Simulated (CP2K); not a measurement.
# PM6 run of C2H6AlO (SMILES [CH2][Al]([CH3])[OH])

What is the vertical electron affinity of C2H6AlO at PM6? 

The calculation is run with CP2K 2026.2.

3 further runs of the same task are left out: 1 that didn't finish, 2 set aside as unsound or not needed.

## (1) Starting point

C2H6AlO: 10 atoms, total charge 0, spin state doublet. As SMILES, `[CH2][Al]([CH3])[OH]`. Geometry: relaxed at PBE0-D4/def2-TZVP. This is one conformer, not always the lowest.

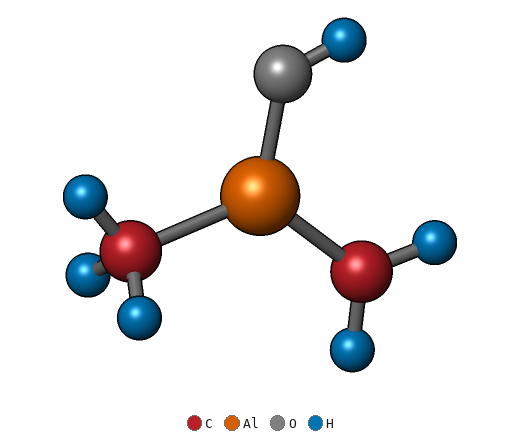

Viewed from a chosen angle; carbon red, aluminium orange, oxygen grey, hydrogen blue.

## (2) Energy and gradient at PM6

The input, gas.inp:

```
&GLOBAL
    PROJECT_NAME gas
    RUN_TYPE ENERGY_FORCE
    PRINT_LEVEL MEDIUM
&END GLOBAL
&FORCE_EVAL
    METHOD Quickstep
    &DFT
        MULTIPLICITY 2
        UKS T
        &QS
            METHOD PM6
            EPS_DEFAULT 1.0E-10
            &SE
                &COULOMB
                    CUTOFF [angstrom] 50
                    RC_RANGE [angstrom] 0
                &END COULOMB
                &EXCHANGE
                    CUTOFF [angstrom] 50
                    RC_RANGE [angstrom] 0
                &END EXCHANGE
            &END SE
        &END QS
        &POISSON
            PERIODIC NONE
            POISSON_SOLVER ANALYTIC
        &END POISSON
        &SCF
            SCF_GUESS ATOMIC
            EPS_SCF 1.0E-06
            MAX_SCF 50
            &OT
                MINIMIZER DIIS
                PRECONDITIONER FULL_ALL
            &END OT
            &OUTER_SCF
                EPS_SCF 1.0E-06
                MAX_SCF 10
            &END OUTER_SCF
        &END SCF
        # extra output
        &PRINT
            &MOMENTS
                PERIODIC F
                REFERENCE COM
                MAX_MOMENT 1
            &END MOMENTS
            &MO_CUBES
                NLUMO 5
                NHOMO -1
                WRITE_CUBE F
            &END MO_CUBES
            &HIRSHFELD OFF
            &END HIRSHFELD
        &END PRINT
    &END DFT
    &SUBSYS
        &CELL
            ABC 19.6 20.5 19.7
            PERIODIC NONE
        &END CELL
        &COORD
            C      8.847150    11.574850     9.773050
            Al    10.248050    10.259750     9.614450
            C     10.283150     8.610950    10.640750
            O     11.533650    10.528250     8.530350
            H      8.801050    12.508350     9.213450
            H      7.995050    11.469950    10.444050
            H      9.378350     8.017850    10.474250
            H     11.144250     7.991650    10.380150
            H     10.328950     8.813850    11.715650
            H     11.604950    11.308750     7.984350
        &END COORD
    &END SUBSYS
    &PRINT
        &FORCES ON
        &END FORCES
    &END PRINT
&END FORCE_EVAL
```

Run with:

```
OMP_NUM_THREADS=1 cp2k.psmp gas.inp > gas.out
```

Standard output:

```text
CP2K| version string:                                       CP2K version 2026.2
[...]
 GLOBAL| Method name                                                        CP2K
[...]
 GLOBAL| Run type                                                   ENERGY_FORCE
[...]
                             - Atoms:                                         10
[...]
                             - Spherical basis functions:                     27
[...]
 Number of electrons:                                                         12
[...]
     1 OT DIIS     0.15E+00    0.0     0.16865585       -19.3651774965 -1.94E+01
[...]
     7 OT DIIS     0.15E+00    0.0     0.00000058       -24.5943929999 -1.06E-09
  *** SCF run converged in     7 steps ***
  Core-core repulsion energy [eV]:                           1183.83293778854568
  Core Hamiltonian energy [eV]:                             -1124.14902250052774
  Two-electron integral energy [eV]:                        -1457.86276785587893
  Electronic energy [eV]:                                   -1853.08040642846709
  Total energy [eV]:                                         -669.24746863992141
  Atomic reference energy [eV]:                               667.48100650576009
  Heat of formation [kcal/mol]:                               -40.73558776553846
[...]
 SE_DIPOLE| Moment [Debye]          1.15190717      -0.96632429      -0.21173533
 SE_DIPOLE| Derivative [a.u.]       0.00000000       0.00000000       0.00000000
 *** WARNING in qs_scf_post_se.F:140 :: Printing of MO cube files not ***
 *** implemented for Semi-Empirical method.                           ***
 ENERGY| Total FORCE_EVAL ( QS ) energy [hartree]            -24.594393000009806
 FORCES| Atomic forces [hartree/bohr]
 FORCES|   Atom     x               y               z               |f|
 FORCES|      1 -1.64975694E-02  1.46990781E-02  2.38851441E-03   2.22247091E-02
 FORCES|      2 -2.36145497E-02 -3.68237496E-04  1.69830045E-02   2.90896029E-02
 FORCES|      3 -2.32760507E-03 -2.94428317E-03  3.80068143E-03   5.34150991E-03
 FORCES|      4  2.86652869E-02 -7.41228333E-03 -1.56641727E-02   3.34963718E-02
 FORCES|      5  7.85837467E-03 -1.37081858E-02  3.11687520E-03   1.61053817E-02
 FORCES|      6  1.29065544E-02 -5.66588826E-03 -5.56445168E-03   1.51540278E-02
 FORCES|      7  2.23744970E-04  3.13447042E-03 -2.82513304E-03   4.22567668E-03
 FORCES|      8  8.88472336E-04  3.15625345E-03 -2.73200466E-03   4.26792320E-03
 FORCES|      9  6.86756525E-04  3.48032104E-03 -2.16295649E-03   4.15483451E-03
 FORCES|     10 -8.78946561E-03  5.62875503E-03  2.65964306E-03   1.07708537E-02
 FORCES| Sum     3.50414142E-16 -6.17561557E-16 -1.83880688E-16
 FORCES| Total atomic force                                       7.33474237E-16
[...]
```

Wall time 2.5 s (1 thread of AMD EPYC 7R43 (Zen 3), shared host); peak memory 0.18 GiB.

## (3) The singlet anion

The input, run.inp:

```
&FORCE_EVAL
    METHOD QUICKSTEP
    &DFT
        CHARGE -1
        MULTIPLICITY 1
        &QS
            METHOD PM6
            EPS_DEFAULT 1.0E-10
            &SE
                &COULOMB
                    CUTOFF [angstrom] 50
                    RC_RANGE [angstrom] 0
                &END
                &EXCHANGE
                    CUTOFF [angstrom] 50
                    RC_RANGE [angstrom] 0
                &END
            &END
        &END
        &POISSON
            PERIODIC NONE
            POISSON_SOLVER ANALYTIC
        &END
        &SCF
            SCF_GUESS ATOMIC
            EPS_SCF 1.0E-06
            MAX_SCF 40
            &OT ON
                MINIMIZER DIIS
                PRECONDITIONER FULL_ALL
            &END
            &OUTER_SCF
                EPS_SCF 1.0E-06
                MAX_SCF 10
            &END
        &END
        &PRINT
            &MOMENTS
                PERIODIC F
                REFERENCE COM
                MAX_MOMENT 1
            &END
            &MO_CUBES
                NLUMO 1
                NHOMO -1
                WRITE_CUBE F
            &END
            &HIRSHFELD OFF
            &END
        &END
    &END
    &SUBSYS
        &CELL
            ABC [angstrom] 19.6 20.5 19.7
            PERIODIC NONE
        &END
        &COORD
            C      8.847150    11.574850     9.773050
            Al    10.248050    10.259750     9.614450
            C     10.283150     8.610950    10.640750
            O     11.533650    10.528250     8.530350
            H      8.801050    12.508350     9.213450
            H      7.995050    11.469950    10.444050
            H      9.378350     8.017850    10.474250
            H     11.144250     7.991650    10.380150
            H     10.328950     8.813850    11.715650
            H     11.604950    11.308750     7.984350
        &END
    &END
    &PRINT
        &FORCES ON
        &END
    &END
&END

&GLOBAL
    PROJECT run
    RUN_TYPE ENERGY_FORCE
    PRINT_LEVEL MEDIUM
&END
```

Run with:

```
OMP_NUM_THREADS=1 cp2k.psmp -i run.inp > run.out 2>&1
```

Standard output:

```text
CP2K| version string:                                       CP2K version 2026.2
[...]
 GLOBAL| Method name                                                        CP2K
[...]
 GLOBAL| Run type                                                   ENERGY_FORCE
[...]
                             - Atoms:                                         10
[...]
                             - Spherical basis functions:                     27
[...]
 Number of electrons:                                                         24
[...]
     1 OT DIIS     0.15E+00    0.0     0.31991116       -19.4644036795 -1.95E+01
[...]
     6 OT DIIS     0.15E+00    0.0     0.00000036       -24.5946784309 -1.10E-10
  *** SCF run converged in     6 steps ***
  Core-core repulsion energy [eV]:                           1183.83293778854568
  Core Hamiltonian energy [eV]:                             -1153.74030872605454
  Two-electron integral energy [eV]:                        -1398.69572934841904
  Electronic energy [eV]:                                   -1853.08817340026417
  Total energy [eV]:                                         -669.25523561171838
  Atomic reference energy [eV]:                               667.48100650576009
  Heat of formation [kcal/mol]:                               -40.91469840436279
[...]
 SE_DIPOLE| Moment [Debye]         -3.07967428       2.88147874       0.34522545
 SE_DIPOLE| Derivative [a.u.]       0.00000000       0.00000000       0.00000000
 *** WARNING in qs_scf_post_se.F:140 :: Printing of MO cube files not ***
 *** implemented for Semi-Empirical method.                           ***
 ENERGY| Total FORCE_EVAL ( QS ) energy [hartree]            -24.594678430909735
 FORCES| Atomic forces [hartree/bohr]
 FORCES|   Atom     x               y               z               |f|
 FORCES|      1  1.42250922E-02 -1.45421612E-02 -8.28146180E-04   2.03596053E-02
 FORCES|      2 -1.04907032E-01  6.59860174E-02  3.24902988E-02   1.28122048E-01
 FORCES|      3  7.04258739E-03 -2.87972948E-02  1.36562597E-02   3.26400927E-02
 FORCES|      4  6.32030415E-02 -8.05789015E-03 -3.97748799E-02   7.51105526E-02
 FORCES|      5  1.13513025E-02 -2.43379160E-02  7.36861499E-03   2.78474902E-02
 FORCES|      6  2.29869110E-02 -7.43523931E-03 -1.15839588E-02   2.67930768E-02
 FORCES|      7  4.09711046E-04  5.94415353E-03 -3.62381972E-03   6.97372882E-03
 FORCES|      8 -2.80177950E-04  3.51469730E-03 -2.12488394E-03   4.11664045E-03
 FORCES|      9 -2.91969488E-05  5.45000154E-03 -4.07390146E-03   6.80441345E-03
 FORCES|     10 -1.40022390E-02  2.27563166E-03  8.49441659E-03   1.65347002E-02
 FORCES| Sum     7.45931095E-16  1.11022302E-16 -4.51028104E-17
 FORCES| Total atomic force                                       7.55495475E-16
[...]
```

It took 1.7 s on 1 thread of AMD EPYC 7R43 (Zen 3), shared host; peak memory 0.18 GiB.

## (4) Results

Level: PM6.

| quantity | value |
| --- | --- |
| doublet C2H6AlO: total energy | -24.59439 Eh |
| doublet C2H6AlO: dipole moment | 1.52 D |
| doublet C2H6AlO: heat of formation at this unrelaxed shape | -40.7 kcal/mol |
| doublet C2H6AlO: largest force on an atom | 1.722 eV/Å |
| singlet anion: total energy | -24.59468 Eh |
| singlet anion: heat of formation at this unrelaxed shape | -40.9 kcal/mol |
| singlet anion: largest force on an atom | 6.588 eV/Å |
| vertical electron affinity (to the singlet anion) | 0.008 eV |

At fixed nuclei the extra electron is bound by 0.01 eV (0.2 kcal/mol). The largest force (doublet C2H6AlO) is 1.72 eV/Å: the shape isn't a stationary point for this species at this level. A minimal valence basis can't be trusted even for the sign of an electron affinity.
